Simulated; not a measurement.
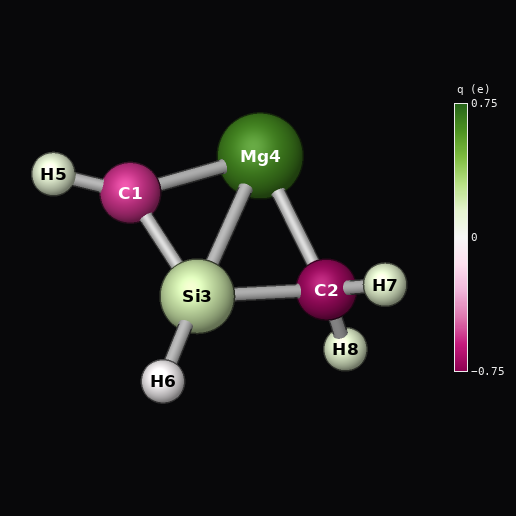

Atoms are coloured by their Mulliken charges. The geometry was computed by an optimisation with PBE0-D4/def2-TZVP. No frequency run is at hand to confirm it as a minimum. Properties computed with RKS PBE0-D4/def2-TZVP.

> Which atom carries the highest charge (most positive or least negative)?

Mg4 (0.64 e).

> And the lowest?

C2 (−0.70 e).

List the Mulliken charges.

```json
{"atom": "C1", "value (e)": "−0.56"}
{"atom": "C2", "value (e)": "−0.70"}
{"atom": "Si3", "value (e)": "0.22"}
{"atom": "Mg4", "value (e)": "0.64"}
{"atom": "H5", "value (e)": "0.12"}
{"atom": "H6", "value (e)": "−0.02"}
{"atom": "H7", "value (e)": "0.15"}
{"atom": "H8", "value (e)": "0.15"}
```

Mulliken values depend strongly on the basis set and can even reverse the polarity of a bond.

The PBE0-D4/def2-TZVP run behind this (8 atoms in its input) took 58 s on 2 threads of Intel Xeon at 2.5 GHz. Launch command: `dft run in.yaml --threads 2 --pin off --events-out ev --progress --plain --max-ram 4352MiB`. The host was shared, and the program was a development build.
